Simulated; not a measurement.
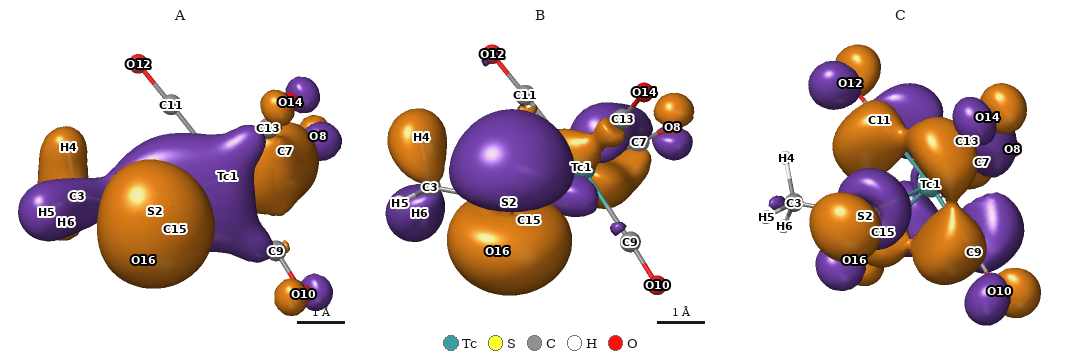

Figure. C6H3O5STc (Tc(SMe)(CO)5). Three frontier orbitals at ±0.08 Å⁻³ᐟ² (orange and purple are the two phases), in no order.

Geometry: r2SCAN-D4/def2-SVP; core potentials replace the inner electrons of Tc; not at a stationary point (largest force 1.5 eV/Å).

The calculation used an electronic-structure code, RKS PBE0-D4/def2-TZVP.

Input file:

```
crystal:
  periodic: [false, false, false]
  atoms:
    - {symbol: Tc, position_ang: [0.386739, 0.314644, -0.750041]}
    - {symbol: S, position_ang: [0.401773, 0.280528, 1.780218]}
    - {symbol: C, position_ang: [-0.977880, -0.794095, 2.296676]}
    - {symbol: H, position_ang: [-1.960170, -0.401378, 1.989955]}
    - {symbol: H, position_ang: [-0.951101, -0.818251, 3.396775]}
    - {symbol: H, position_ang: [-0.870924, -1.828810, 1.933207]}
    - {symbol: C, position_ang: [0.438048, 0.359313, -2.687616]}
    - {symbol: O, position_ang: [0.458285, 0.375988, -3.840127]}
    - {symbol: C, position_ang: [2.374928, 0.271813, -0.562960]}
    - {symbol: O, position_ang: [3.508600, 0.243555, -0.418495]}
    - {symbol: C, position_ang: [-1.598819, 0.359026, -0.678695]}
    - {symbol: O, position_ang: [-2.740915, 0.393074, -0.602195]}
    - {symbol: C, position_ang: [0.411130, 2.295153, -0.508376]}
    - {symbol: O, position_ang: [0.420188, 3.421100, -0.309883]}
    - {symbol: C, position_ang: [0.357633, -1.669073, -0.599071]}
    - {symbol: O, position_ang: [0.342474, -2.802587, -0.439362]}
basis:
  gaussian: {orbitals: def2-TZVP, initial_orbitals: start.molden}
hamiltonian: {xc: pbe0, dispersion: d4}
scf: {omitted_lower_state_checks: [starts]}
output: {forces: true, orbitals: {seedname: orbitals}}
```

Command:

```sh
dft run in.yaml --threads 6 --pin off --events-out ev --progress --plain --max-ram 7833MiB
```

Question: Which picture is the HOMO−1, the HOMO and the LUMO?

Answer: A is the HOMO−1 (−7.40 eV). By Hirshfeld shares it lies mainly on S2 (about 60 %), Tc1 (about 15 %) and C3 (about 5 %). B is the HOMO (−6.00 eV). By Hirshfeld shares it lies mainly on S2 (about 75 %) and Tc1 (about 10 %); largely a lone pair of S2. C is the LUMO (−2.13 eV). By Hirshfeld shares it lies mainly on S2 (about 15 %), C11 (about 15 %), C9 (about 15 %), C15 (about 10 %), C13 (about 10 %) and Tc1 (about 10 %).

Question: What is the HOMO–LUMO gap?

Answer: 3.87 eV between the orbital energies.

Cost: the PBE0-D4/def2-TZVP single point behind this (16 atoms in its input) took 23 s on 6 threads of Intel Xeon at 2.7 GHz. The host was shared with other jobs. The program was a development build.
